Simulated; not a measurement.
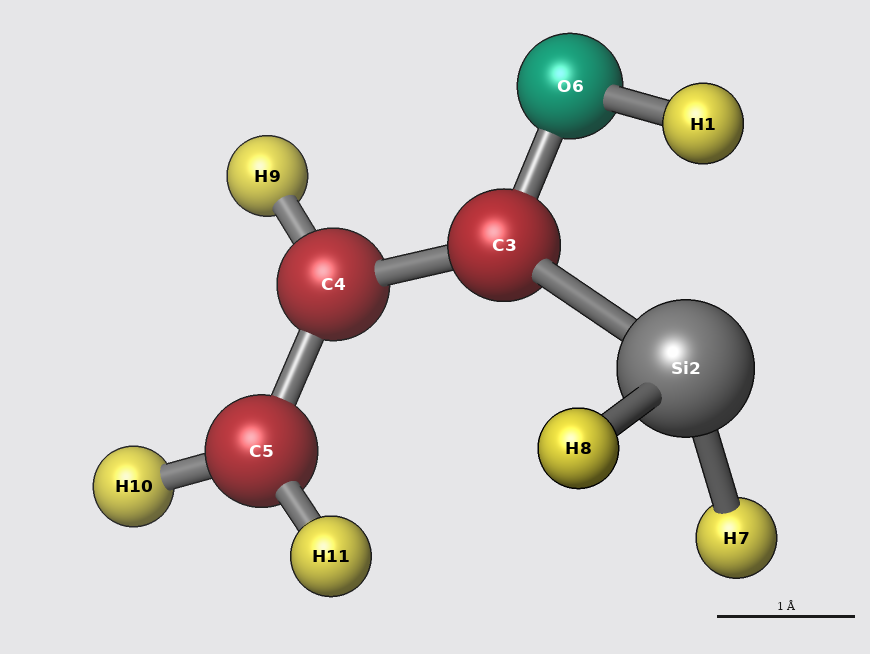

Orthographic view with a scale bar. Computed geometry: PBE0-D4/def2-TZVP saddle-point search.

Write Cartesian coordinates in Å in the frame of the picture: x to the right, y up, z towards the viewer, origin at the mean of the atomic positions.

```xyz
11
C3H6OSi
H    1.75   1.60   0.51
Si   1.62  -0.19   1.05
C    0.29   0.71  -0.06
C   -0.96   0.42  -0.72
C   -1.48  -0.80  -0.63
O    0.78   1.88  -0.17
H    2.00  -1.43   0.28
H    0.84  -0.78   2.19
H   -1.44   1.22  -1.29
H   -2.42  -1.06  -1.11
H   -0.98  -1.57  -0.06
```

Timing: the calculation behind this (11 atoms in its input) took 8.5 s of wall time on 4 threads of Intel Xeon Platinum 8488C. The host was shared, and the program was a development build.
